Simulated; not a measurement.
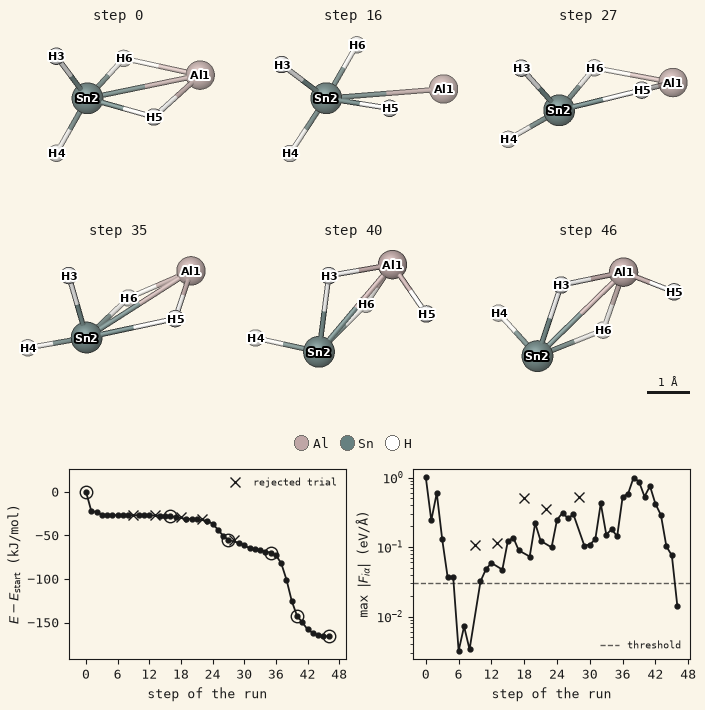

Frames of a relaxation of AlSnH4 (multiplicity 2), marked on the history of the run. The picture is a ball-and-stick view, seen from a free direction.

The calculation used UKS PBE-D4/def2-SVP.

Input
```yaml
crystal:
  periodic: [false, false, false]
  atoms:
    - {symbol: Al, position_ang: [0.094869, 2.122565, -0.521892]}
    - {symbol: Sn, position_ang: [-0.028917, -0.643162, 0.157909]}
    - {symbol: H, position_ang: [1.061086, -1.218172, 1.328916]}
    - {symbol: H, position_ang: [-1.188989, -1.597144, -0.638427]}
    - {symbol: H, position_ang: [0.807187, 0.373283, -0.994306]}
    - {symbol: H, position_ang: [-0.750064, 0.857920, 0.693434]}
basis:
  gaussian: {orbitals: def2-SVP}
magnetization: {spin_polarized: true, initial_magnetization: 1}
hamiltonian: {xc: pbe, dispersion: d4}
relax: {f_tol: 0.03, max_steps: 250}
```

Launched with:
```bash
dft run in.yaml --threads 2 --pin off --events-out ev --progress --plain --max-ram 4352MiB
```

**Describe the path.**

H5 moves most after the best rigid fit: 1.57 Å. Largest moves by element: H 1.57 Å, Al 1.32 Å, Sn 1.14 Å. Near-neighbour distances that change, for instance: Al1–H3 3.939 → 1.764 Å, Sn2–H5 1.749 → 3.742 Å, Al1–H5 1.947 → 1.615 Å, Sn2–H3 1.700 → 1.979 Å. Bond angles that change, for instance: Al1–Sn2–H3 117.7° → 36.7°, H3–Sn2–H4 124.8° → 85.0°, H3–Sn2–H6 110.1° → 73.1°. After 41 accepted moves (46 points after the start) the energy has fallen by 165.9 kJ/mol. The largest force component goes from 1 to 0.014 eV/Å. The line search rejected the trial steps at points 9, 13, 18, 22, 28 of the run, counted from 0. The forces were under the threshold at step 6 (counted from 0), but the run went on from there. From step 0 to 16: Al1 moves most (0.53 Å), energy −28.0 kJ/mol. From step 16 to 27: H4 moves most (0.61 Å), energy −27.1 kJ/mol. From step 27 to 35: Al1 moves most (0.76 Å), energy −14.7 kJ/mol. From step 35 to 40: Al1 moves most (0.89 Å), energy −72.5 kJ/mol. From step 40 to 46: H5 moves most (0.68 Å), energy −23.5 kJ/mol.

| step | E − E(0), kJ/mol | largest force component, eV/Å | note |
| --- | --- | --- | --- |
| 0 | 0.00 | 1.0040 |  |
| 1 | -21.95 | 0.2421 |  |
| 2 | -23.21 | 0.5980 |  |
| 3 | -26.07 | 0.1284 |  |
| 4 | -26.59 | 0.0365 |  |
| 5 | -26.77 | 0.0375 |  |
| 6 | -26.79 | 0.0032 |  |
| 7 | -26.79 | 0.0072 |  |
| 8 | -26.79 | 0.0034 |  |
| 9 | -26.56 | 0.1072 | rejected |
| 10 | -26.81 | 0.0320 |  |
| 12 | -26.91 | 0.0589 |  |
| 14 | -27.37 | 0.0473 |  |
| 16 | -28.04 | 0.1365 |  |
| 18 | -28.66 | 0.5044 | rejected |
| 19 | -30.97 | 0.0730 |  |
| 21 | -31.68 | 0.1229 |  |
| 23 | -33.07 | 0.0988 |  |
| 25 | -43.28 | 0.3100 |  |
| 27 | -55.11 | 0.2939 |  |
| 29 | -58.58 | 0.1043 |  |
| 31 | -64.72 | 0.1292 |  |
| 33 | -66.88 | 0.1514 |  |
| 35 | -69.85 | 0.1426 |  |
| 37 | -81.94 | 0.5863 |  |
| 38 | -100.80 | 0.9991 |  |
| 40 | -142.39 | 0.5323 |  |
| 42 | -157.94 | 0.4171 |  |
| 44 | -164.80 | 0.1020 |  |
| 46 | -165.89 | 0.0142 |  |

The run behind this (6 atoms in its input) needed 78 s (wall time) on 2 threads of Arm Neoverse V1. The host was shared, and the program was a development build.
